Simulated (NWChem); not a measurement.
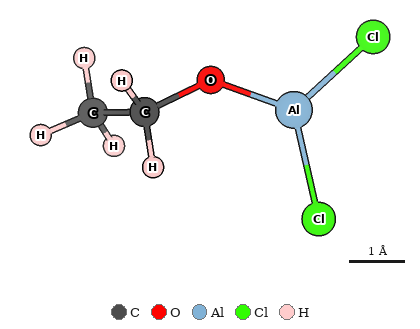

Figure 1. The structure as given in the input (ball-and-stick view, seen at a tilt). Sticks mark near contacts.

Run report: C₂H₅AlCl₂O, energy and gradient calculation (part 1 of 3)

- system: C₂H₅AlCl₂O
- method: CAM-B3LYP/STO-3G, RKS (NWChem 7.3.0)

The geometry comes from this level: PBE0-D4/def2-TZVP.

## Input
```
start mymol
memory 2200 mb
geometry units angstroms noautosym nocenter noautoz
C     0.004900   -1.395000    0.879400
C     0.811900   -0.306800    0.211400
O     0.097200    0.907000    0.189100
Al   -0.696900    1.794300   -0.974700
Cl   -0.725100    1.164300   -2.957800
Cl   -1.659200    3.546300   -0.431100
H     0.587100   -2.318000    0.939900
H    -0.907400   -1.604900    0.315200
H    -0.277000   -1.096300    1.890900
H     1.742000   -0.135500    0.763900
H     1.088000   -0.612500   -0.805600
end
basis spherical bse
* library STO-3G
end
dft
xc xcamb88 1.00 lyp 0.81 vwn_5 0.19 hfexch 1.00
cam 0.33 cam_alpha 0.19 cam_beta 0.46
grid xfine
convergence energy 1e-08
direct
maxiter 100
mulliken
end
task dft gradient
```

Run on 1 thread of Intel Xeon (Emerald Rapids), 16 GiB of memory available, shared host.

Launched with:
```bash
nwchem mymol.nw > mymol.out
```

## Output
```
Northwest Computational Chemistry Package (NWChem) 7.3.0
             --------------------------------------------------------

           Job information
           ---------------

    nwchem branch   = 7.3.0
    use scalapack   = T
    input           = mymol.nw
    prefix          = mymol.
    data base       = ./mymol.db
    status          = startup
    nproc           =        1

           Memory information
           ------------------

    heap     =     72089598 doubles =      550.0 Mbytes
    stack    =     72089595 doubles =      550.0 Mbytes
    global   =    144179200 doubles =     1100.0 Mbytes (distinct from heap & stack)
    total    =    288358393 doubles =     2200.0 Mbytes
    verify   = yes
    hardfail = no

           Directory information
           ---------------------

  0 permanent = .
  0 scratch   = .

                                NWChem Input Module
                                -------------------

 Scaling coordinates for geometry "geometry" by  1.889725989
 (inverse scale =  0.529177249)

                             Geometry "geometry" -> ""
                             -------------------------

 Output coordinates in angstroms (scale by  1.889725989 to convert to a.u.)

  No.       Tag          Charge          X              Y              Z
 ---- ---------------- ---------- -------------- -------------- --------------
    1 C                    6.0000     0.00490000    -1.39500000     0.87940000
    2 C                    6.0000     0.81190000    -0.30680000     0.21140000
    3 O                    8.0000     0.09720000     0.90700000     0.18910000
    4 Al                  13.0000    -0.69690000     1.79430000    -0.97470000
    5 Cl                  17.0000    -0.72510000     1.16430000    -2.95780000
    6 Cl                  17.0000    -1.65920000     3.54630000    -0.43110000
    7 H                    1.0000     0.58710000    -2.31800000     0.93990000
    8 H                    1.0000    -0.90740000    -1.60490000     0.31520000
    9 H                    1.0000    -0.27700000    -1.09630000     1.89090000
   10 H                    1.0000     1.74200000    -0.13550000     0.76390000
   11 H                    1.0000     1.08800000    -0.61250000    -0.80560000

      Atomic Mass
      -----------

      C                 12.000000
      O                 15.994910
      Al                26.981540
      Cl                34.968850
      H                  1.007825

 Effective nuclear repulsion energy (a.u.)     407.1854630576

            Nuclear Dipole moment (a.u.)
            ----------------------------
        X                 Y               Z
 ---------------- ---------------- ----------------
   -78.7669917382   178.9270044753  -111.7215453078

            XYZ format geometry
            -------------------
    11
 geometry
 C                     0.00490000    -1.39500000     0.87940000
 C                     0.81190000    -0.30680000     0.21140000
 O                     0.09720000     0.90700000     0.18910000
 Al                   -0.69690000     1.79430000    -0.97470000
 Cl                   -0.72510000     1.16430000    -2.95780000
 Cl                   -1.65920000     3.54630000    -0.43110000
 H                     0.58710000    -2.31800000     0.93990000
 H                    -0.90740000    -1.60490000     0.31520000
 H                    -0.27700000    -1.09630000     1.89090000
 H                     1.74200000    -0.13550000     0.76390000
 H                     1.08800000    -0.61250000    -0.80560000

 ==============================================================================
                                internuclear distances
 ------------------------------------------------------------------------------
       center one      |      center two      | atomic units |  angstroms
 ------------------------------------------------------------------------------
    2 C                |   1 C                |     2.85446  |     1.51051
    3 O                |   2 C                |     2.66217  |     1.40876
    4 Al               |   3 O                |     3.14645  |     1.66503
    5 Cl               |   4 Al               |     3.93244  |     2.08096
    6 Cl               |   4 Al               |     3.91453  |     2.07148
    7 H                |   1 C                |     2.06538  |     1.09295
    8 H                |   1 C                |     2.06549  |     1.09301
    9 H                |   1 C                |     2.06302  |     1.09171
   10 H                |   2 C                |     2.06982  |     1.09530
   11 H                |   2 C                |     2.07351  |     1.09726
 ------------------------------------------------------------------------------
                         number of included internuclear distances:         10
 ==============================================================================

 ==============================================================================
                                 internuclear angles
 ------------------------------------------------------------------------------
        center 1       |       center 2       |       center 3       |  degrees
 ------------------------------------------------------------------------------
    2 C                |   1 C                |   7 H                |   110.38
    2 C                |   1 C                |   8 H                |   110.85
    2 C                |   1 C                |   9 H                |   110.52
    7 H                |   1 C                |   8 H                |   108.12
    7 H                |   1 C                |   9 H                |   108.50
    8 H                |   1 C                |   9 H                |   108.38
    1 C                |   2 C                |   3 O                |   110.90
    1 C                |   2 C                |  10 H                |   110.08
    1 C                |   2 C                |  11 H                |   110.10
    3 O                |   2 C                |  10 H                |   107.70
    3 O                |   2 C                |  11 H                |   110.67
   10 H                |   2 C                |  11 H                |   107.30
    2 C                |   3 O                |   4 Al               |   135.41
    3 O                |   4 Al               |   5 Cl               |   120.75
    3 O                |   4 Al               |   6 Cl               |   119.26
    5 Cl               |   4 Al               |   6 Cl               |   119.99
 ------------------------------------------------------------------------------
                            number of included internuclear angles:         16
 ==============================================================================

 Summary of "ao basis" -> "" (spherical)
 ------------------------------------------------------------------------------
       Tag                 Description            Shells   Functions and Types
 ---------------- ------------------------------  ------  ---------------------
 *                           STO-3G                   on all atoms

                                 NWChem DFT Module
                                 -----------------

                      Basis "ao basis" -> "ao basis" (spherical)
                      -----
  [basis functions not shown]

 Summary of "ao basis" -> "ao basis" (spherical)
 ------------------------------------------------------------------------------
       Tag                 Description            Shells   Functions and Types
 ---------------- ------------------------------  ------  ---------------------
 C                           STO-3G                  3        5   2s1p
 O                           STO-3G                  3        5   2s1p
 Al                          STO-3G                  5        9   3s2p
 Cl                          STO-3G                  5        9   3s2p
 H                           STO-3G                  1        1   1s

 Summary of "ao basis" -> "ao basis" (spherical)
 ------------------------------------------------------------------------------
       Tag                 Description            Shells   Functions and Types
 ---------------- ------------------------------  ------  ---------------------
 C                           STO-3G                  3        5   2s1p
 O                           STO-3G                  3        5   2s1p
 Al                          STO-3G                  5        9   3s2p
 Cl                          STO-3G                  5        9   3s2p
 H                           STO-3G                  1        1   1s

  int_init: cando_txs set to always be  F
  Caching 1-el integrals
  itol2e modified to match energy
  convergence criterion.
  tol_rho modified to match energy
  convergence criterion.

            General Information
            -------------------
          SCF calculation type: DFT
          Wavefunction type:  closed shell.
          No. of atoms     :    11
          No. of electrons :    72
           Alpha electrons :    36
            Beta electrons :    36
          Charge           :     0
          Spin multiplicity:     1
          Use of symmetry is: off; symmetry adaption is: off
          Maximum number of iterations: 100
          This is a Direct SCF calculation.
          AO basis - number of functions:    47
                     number of shells:    29
          Convergence on energy requested:  1.00D-08
          Convergence on density requested:  1.00D-05
          Convergence on gradient requested:  5.00D-04

              XC Information
              --------------
                     Hartree-Fock (Exact) Exchange  1.000
                   CAM-Becke88 Exchange Functional  1.000
                      VWN V Correlation Functional  0.190 local
              Lee-Yang-Parr Correlation Functional  0.810

           Range-Separation Parameters
           ---------------------------
           Alpha           :  0.19
           Beta            :  0.46
           Gamma           :  0.33
           Short-Range HF  :     F

             Grid Information
             ----------------
          Grid used for XC integration:  xfine
          Radial quadrature: Mura-Knowles
          Angular quadrature: Lebedev.
          Tag              B.-S. Rad. Rad. Pts. Rad. Cut. Ang. Pts.
          ---              ---------- --------- --------- ---------
          C                   0.70      100          12.0      1454
          O                   0.60      100           9.0      1454
          Al                  1.25      125          12.0      1454
          Cl                  1.00      125          13.0      1454
          H                   0.35      100          12.0      1202
          Grid pruning is: on
          Number of quadrature shells:  1175
          Spatial weights used:  Erf1

          Convergence Information
          -----------------------
          Convergence aids based upon iterative change in
          total energy or number of iterations.
          Levelshifting, if invoked, occurs when the
          HOMO/LUMO gap drops below (HL_TOL):  1.00D-02
          DIIS, if invoked, will attempt to extrapolate
          using up to (NFOCK): 10 stored Fock matrices.

                    Damping( 0%)  Levelshifting(0.5)       DIIS
                  --------------- ------------------- ---------------
          dE  on:    start            ASAP                start
          dE off:    2 iters        100 iters           100 iters

      Screening Tolerance Information
      -------------------------------
          Density screening/tol_rho:  1.00D-11
          AO Gaussian exp screening on grid/accAOfunc:  18
          CD Gaussian exp screening on grid/accCDfunc:  20
          XC Gaussian exp screening on grid/accXCfunc:  20
          Schwarz screening/accCoul:  1.00D-09

      Superposition of Atomic Density Guess
      -------------------------------------

 Sum of atomic energies:       -1298.43585256

      Non-variational initial energy
      ------------------------------

 Total energy =   -1298.970027
 1-e energy   =   -2615.833316
 2-e energy   =     909.677826
 HOMO         =      -0.186232
 LUMO         =       0.221186

   Time after variat. SCF:      0.1

     ---------------------------------------------
      Total Density - Mulliken Population Analysis
     ---------------------------------------------

    Atom       Charge   Shell Charges
 -----------   ------   -------------------------------------------------------
    1 C    6     6.16   1.99  1.30  2.87
    2 C    6     5.68   1.99  1.22  2.46
    3 O    8     8.84   2.00  1.81  5.03
    4 Al  13    11.17   2.00  1.98  5.77  0.69  0.73
    5 Cl  17    17.66   2.00  2.00  5.99  1.97  5.69
    6 Cl  17    17.65   2.00  2.00  5.99  1.97  5.68
    7 H    1     0.95   0.95
    8 H    1     0.96   0.96
    9 H    1     0.96   0.96
   10 H    1     0.99   0.99
   11 H    1     0.99   0.99
   Time prior to 1st pass:      0.1

 Grid_pts file          = ./mymol.gridpts.0
 Record size in doubles =  12289        No. of grid_pts per rec  =   3070
 Max. records in memory =    613        Max. recs in file   = *********

 Grid integrated density:      72.000001220714
 Requested integration accuracy:   0.10E-07

           Memory utilization after 1st SCF pass:
           Heap Space remaining (MW):       31.00            31000726
          Stack Space remaining (MW):       72.09            72089044
```

Cost: the NWChem run behind this (11 atoms in its input) took 22 s of wall time on one thread of Intel Xeon Platinum 8559C (Emerald Rapids). The machine was shared with other jobs.
